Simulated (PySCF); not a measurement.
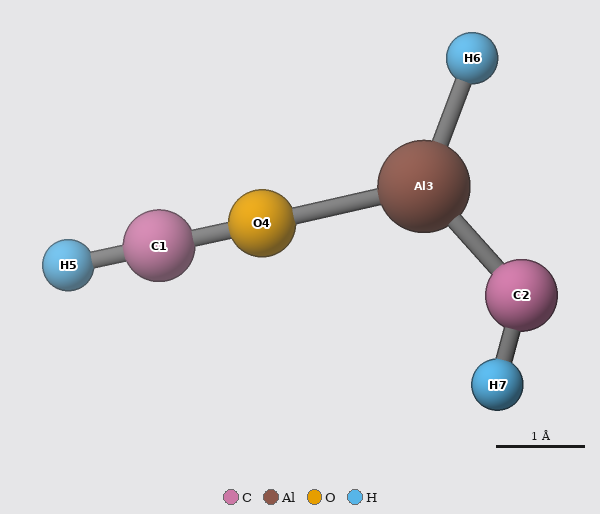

Fig. 1: The input geometry (ball-and-stick view, seen on its broad side; atoms are numbered from 1 in the order of the input). Sticks mark near contacts. Bond lengths as drawn: Al–C 1.69 Å, Al–H 1.57 Å, Al–O 1.91 Å, C–H 1.06 to 1.07 Å and C–O 1.21 Å.

Geometry relaxation, with input and output: C₂H₃AlO (part 1 of 2)

- system: C₂H₃AlO
- method: RKS PBE-D4/def2-SVP, density fitting (PySCF 2.14.0)

The input
```python
import json, numpy as np
from pyscf import gto, scf, dft, mp, cc
EV, BOHR = 27.211386245988, 0.529177210903
mol = gto.M(atom="""
C -1.491235 -1.416141 -0.683112
C 1.910386 0.935161 0.146141
Al 0.295762 0.778814 0.622395
O -0.791788 -0.565736 -0.179869
H -2.110248 -2.164577 -1.124833
H -0.239293 1.764097 1.719933
H 2.361481 0.316793 -0.587163
""", basis="def2-svp", charge=0, spin=0, max_memory=4335, verbose=0)
def mean_field(mol, dm=None):
    mf = dft.RKS(mol, xc="pbe").density_fit()
    mf.conv_tol = 1e-9; mf.grids.level = 4
    mf.kernel(dm0=dm)
    if not mf.converged: mf = mf.newton().run(mf.mo_coeff, mf.mo_occ)
    assert mf.converged
    return mf
def d4(mol):
    from pyscf.dispersion.dftd4 import DFTD4Dispersion
    real = gto.M(atom=[(mol.atom_pure_symbol(i), mol.atom_coord(i)) for i in range(7)], unit='B', charge=mol.charge, spin=None, basis='def2-svp', verbose=0)
    r = DFTD4Dispersion(real, xc="pbe", atm=True).get_dispersion(grad=True); return r["energy"], r["gradient"]
def energy_and_gradient(mol, dm=None):
    mf = mean_field(mol, dm); e, g = d4(mol)
    return mf, (mf.e_tot + e) * EV, (mf.nuc_grad_method().kernel()[:7] + g) * EV / BOHR
out = {}
# rational-function steps on a BFGS-updated Hessian; the first Hessian (eV/A^2) comes from GFN2-xTB
H = np.load("h0.npy"); x = mol.atom_coords(unit="A").ravel(); dm = old = None; trust = 0.2; steps = []
for it in range(90):
    mol.set_geom_(x.reshape(-1, 3), unit="A"); mf, e, g = energy_and_gradient(mol, dm); g = g.ravel(); dm = mf.make_rdm1()
    print(f"relax step {it + 1}: E = {e:.6f} eV, largest force component {abs(g).max():.4f} eV/A", flush=True); steps.append([e, x.reshape(-1, 3).tolist(), (-g).reshape(-1, 3).tolist()])
    if abs(g).max() < 0.03: out['converged'] = True; break
    if old is not None:
        s, z = x - old[0], g - old[1]
        if s @ z > 1e-8: H = H + np.outer(z, z) / (s @ z) - np.outer(H @ s, H @ s) / (s @ H @ s)
        trust = max(0.03, trust / 2) if e > old[2] + 1e-4 else min(0.35, trust * 1.3)
    w, V = np.linalg.eigh(H); w = np.maximum(abs(w), 0.08); f = V.T @ g; M = np.diag(np.append(w, 0.0)); M[-1, :-1] = M[:-1, -1] = f
    dx = V @ (-f / (w - np.linalg.eigvalsh(M)[0])); big = np.linalg.norm(dx.reshape(-1, 3), axis=1).max(); dx *= min(1, trust / big)
    old = (x, g, e); x = x + dx
out.update(energy=e, forces=steps[-1][2], positions=steps[-1][1], steps=steps)
out['s2'] = mf.spin_square()[0]; out['nelec'] = mol.nelec
print(f"Total energy {out['energy']:.6f} eV, <S^2> {out['s2']:.4f}")
json.dump(out, open("out.json", "w"), default=float)
```

Machine: 2 threads of Arm Neoverse V1, 23 GiB of memory available, shared host.

Command:
```bash
OMP_NUM_THREADS=2 python run.py
```

What the program printed
```
relax step 1: E = -10744.575867 eV, largest force component 3.6485 eV/A
relax step 2: E = -10745.223303 eV, largest force component 1.7903 eV/A
relax step 3: E = -10745.622839 eV, largest force component 1.9673 eV/A
relax step 4: E = -10745.489693 eV, largest force component 2.6031 eV/A
relax step 5: E = -10746.101703 eV, largest force component 1.9589 eV/A
relax step 6: E = -10746.136169 eV, largest force component 3.0053 eV/A
relax step 7: E = -10746.311943 eV, largest force component 2.5619 eV/A
relax step 8: E = -10745.984412 eV, largest force component 5.2882 eV/A
relax step 9: E = -10746.381105 eV, largest force component 2.7488 eV/A
relax step 10: E = -10746.367252 eV, largest force component 2.0942 eV/A
relax step 11: E = -10746.574018 eV, largest force component 0.8014 eV/A
relax step 12: E = -10746.606156 eV, largest force component 0.6206 eV/A
relax step 13: E = -10746.608358 eV, largest force component 1.1288 eV/A
relax step 14: E = -10746.624464 eV, largest force component 0.8879 eV/A
relax step 15: E = -10746.616046 eV, largest force component 0.9247 eV/A
relax step 16: E = -10746.632664 eV, largest force component 0.3988 eV/A
relax step 17: E = -10746.589414 eV, largest force component 2.2690 eV/A
relax step 18: E = -10746.660038 eV, largest force component 0.3649 eV/A
relax step 19: E = -10746.666106 eV, largest force component 0.2366 eV/A
relax step 20: E = -10746.681077 eV, largest force component 0.1528 eV/A
relax step 21: E = -10746.692857 eV, largest force component 0.3881 eV/A
relax step 22: E = -10746.706041 eV, largest force component 0.4352 eV/A
relax step 23: E = -10746.718608 eV, largest force component 0.2836 eV/A
relax step 24: E = -10746.721742 eV, largest force component 0.0681 eV/A
relax step 25: E = -10746.722947 eV, largest force component 0.0761 eV/A
relax step 26: E = -10746.723327 eV, largest force component 0.0306 eV/A
relax step 27: E = -10746.723388 eV, largest force component 0.0118 eV/A
```

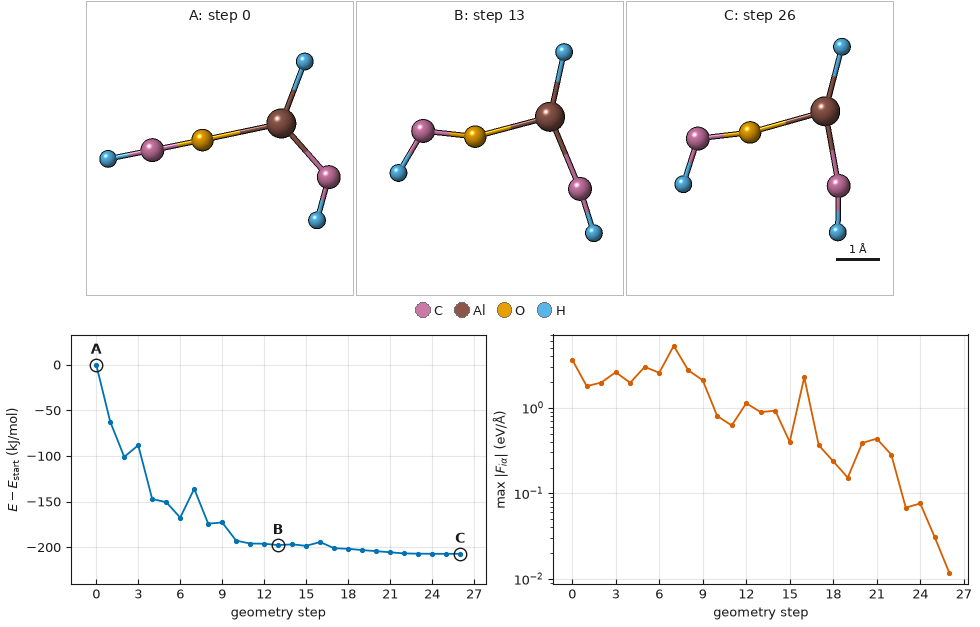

Fig. 2: Frames of the relaxation (ball-and-stick view, seen on its broad side) above the curves, on which the letters mark them (the first geometry is step 0 here and step 1 in the log).

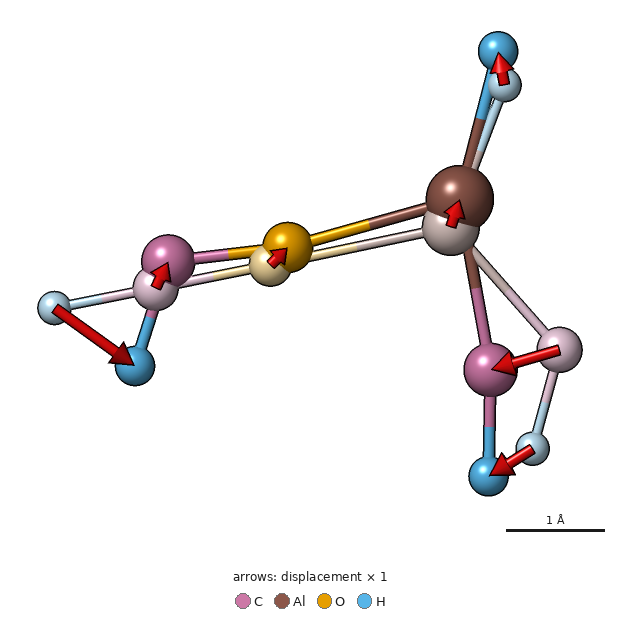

Fig. 3: Start (faint) and end (solid) with the displacements as red arrows, at true length (ball-and-stick view, seen on its broad side). The two geometries are laid on each other by the best rigid fit. After 26 geometry steps the energy has fallen by 207.2 kJ/mol. The largest force component goes from 3.6 to 0.012 eV/Å. H5 moves most after the best rigid fit: 1.02 Å. By element the largest moves are H 1.02 Å, C 0.74 Å, Al 0.30 Å, O 0.25 Å. Among the contacts that change: C2–Al3 1.691 → 1.792 Å, C1–H5 1.067 → 1.135 Å, Al3–O4 1.906 → 1.849 Å, C2–H7 1.060 → 1.099 Å. Among the angles that change: O4–C1–H5 179.8° → 114.6°, Al3–C2–H7 123.2° → 168.7°, C2–Al3–H6 117.7° → 155.3°. (Atoms are counted from 1 in the order of the input.)

```
Total energy -10746.723388 eV, <S^2> 0.0000
```

Trajectory as extended XYZ (Å, eV, eV/Å), 27 frames, from step=1 to step=27
```
7
Properties=species:S:1:pos:R:3:forces:R:3 step=1 energy=-10744.57587
C    -1.4912   -1.4161   -0.6831    0.1527   0.6078   0.4935
C     1.9104    0.9352    0.1461    3.2106   0.3562  -0.9058
Al    0.2958    0.7788    0.6224   -3.6485   0.2186   1.5945
O    -0.7918   -0.5657   -0.1799   -0.0888   0.4828   0.4711
H    -2.1102   -2.1646   -1.1248   -0.0998  -0.6381  -0.5407
H    -0.2393    1.7641    1.7199   -1.0117  -0.2004   0.2058
H     2.3615    0.3168   -0.5872    1.4845  -0.8277  -1.3184
7
Properties=species:S:1:pos:R:3:forces:R:3 step=2 energy=-10745.22330
C    -1.4991   -1.3742   -0.6420   -0.4450   0.1540   0.3108
C     1.9446    0.8594    0.0644    1.4701  -0.1133  -0.6658
Al    0.3161    0.8353    0.6659   -1.7903   0.0430   0.7240
O    -0.8422   -0.5100   -0.1103    0.1603   0.3727   0.2762
H    -2.0708   -2.1560   -1.1320    0.3856  -0.1225  -0.2591
H    -0.4269    1.6955    1.7297   -0.5798  -0.0199   0.2040
H     2.5129    0.2980   -0.6621    0.7987  -0.3141  -0.5903
7
Properties=species:S:1:pos:R:3:forces:R:3 step=3 energy=-10745.62284
C    -1.5938   -1.2998   -0.5382   -1.9673  -0.2613   0.5183
C     1.9044    0.7062   -0.0595    1.0179  -0.7011  -1.0252
Al    0.2782    0.8623    0.7046    0.4644  -0.2170  -0.3744
O    -0.8698   -0.4572   -0.0518    0.7238  -0.0244  -0.3003
H    -2.0002   -2.1485   -1.1525    1.3595   0.5111  -0.0582
H    -0.5442    1.6697    1.7511   -0.2640   0.1119   0.2024
H     2.7601    0.3158   -0.7407   -1.3341   0.5808   1.0367
7
Properties=species:S:1:pos:R:3:forces:R:3 step=4 energy=-10745.48969
C    -1.7872   -1.1356   -0.3149    0.8389  -0.4610  -0.7409
C     2.0000    0.5890   -0.2027   -2.6031   0.4688   1.4215
Al    0.3438    0.9653    0.7727    1.1566  -0.8942  -1.2527
O    -0.8618   -0.3651    0.0287   -0.8424  -1.4398  -0.9835
H    -1.7188   -2.1631   -1.2738    0.5725   2.2175   1.7928
H    -0.7737    1.6251    1.7986    0.9703  -0.0240  -0.3936
H     2.7324    0.1327   -0.8960   -0.0924   0.1321   0.1554
7
Properties=species:S:1:pos:R:3:forces:R:3 step=5 energy=-10746.10170
C    -1.7465   -1.1531   -0.3466    0.0568  -0.1405  -0.1502
C     1.9559    0.6299   -0.1485   -1.1857  -0.2836   0.1958
Al    0.3004    0.8652    0.6987    0.9736   0.2206  -0.1726
O    -0.7857   -0.4008   -0.0332   -1.1879  -1.9589  -1.3203
H    -1.8292   -2.0925   -1.1672    1.1393   1.7972   1.1933
H    -0.6903    1.5998    1.7437    0.5518   0.0206  -0.1926
H     2.7300    0.1995   -0.8346   -0.3484   0.3448   0.4460
7
Properties=species:S:1:pos:R:3:forces:R:3 step=6 energy=-10746.13617
C    -1.7650   -1.2225   -0.4024    0.1793   3.0053   2.6637
C     1.8853    0.6099   -0.1400   -0.1469  -0.5381  -0.4314
Al    0.2779    0.8661    0.7080    0.6585  -1.0535  -1.2056
O    -0.7499   -0.5317   -0.1642   -0.2698  -0.2011  -0.0851
H    -1.9659   -2.0257   -1.0555    0.6497  -1.8882  -1.9653
H    -0.4927    1.6953    1.7544   -0.3438   0.2430   0.3518
H     2.7439    0.2571   -0.7884   -0.7266   0.4332   0.6703
7
Properties=species:S:1:pos:R:3:forces:R:3 step=7 energy=-10746.31194
C    -1.8360   -1.1867   -0.3429    0.6769  -0.6652  -0.8655
C     1.8023    0.6255   -0.0937    2.5619  -1.0103  -1.8994
Al    0.1787    0.7756    0.6645   -0.0198   0.0288   0.0332
O    -0.7649   -0.5366   -0.1641   -0.8293  -0.4254  -0.0688
H    -1.7733   -2.0737   -1.1730    0.1757   1.1764   1.0020
H    -0.4747    1.6823    1.7356   -0.3374   0.2029   0.3137
H     2.8015    0.3621   -0.7155   -2.2272   0.6931   1.4829
7
Properties=species:S:1:pos:R:3:forces:R:3 step=8 energy=-10745.98441
C    -1.7332   -1.1297   -0.3309   -5.2882  -5.2542  -2.7332
C     1.8921    0.6272   -0.1269   -2.4768   0.5783   1.4697
Al    0.2543    0.7829    0.6420    1.1511   1.3325   0.7673
O    -0.8683   -0.4225   -0.0224    4.2334   2.9405   1.0379
H    -1.6495   -2.0289   -1.1794    0.3497   1.4160   1.1508
H    -0.4891    1.6610    1.7218   -0.0485   0.0051   0.0238
H     2.5277    0.1590   -0.7947    2.0794  -1.0183  -1.7177
7
Properties=species:S:1:pos:R:3:forces:R:3 step=9 energy=-10746.38111
C    -1.7938   -1.1115   -0.2912    0.1167  -0.2760  -0.2985
C     1.9201    0.5802   -0.1806   -2.7488   0.6119   1.6024
Al    0.2910    0.8101    0.6524    0.7745   0.6786   0.3177
O    -0.7540   -0.4419   -0.0856   -0.7385  -0.8264  -0.4604
H    -1.7855   -1.9793   -1.0811    0.4336   0.7301   0.4945
H    -0.5289    1.6603    1.7366    0.2685  -0.0810  -0.1756
H     2.5853    0.1310   -0.8419    1.8933  -0.8373  -1.4806
```

Time and hardware: the PySCF run behind this (7 atoms in its input) needed 4.3 min of wall time on 2 threads of Arm Neoverse V1. The machine was shared with other jobs, which can slow a run.
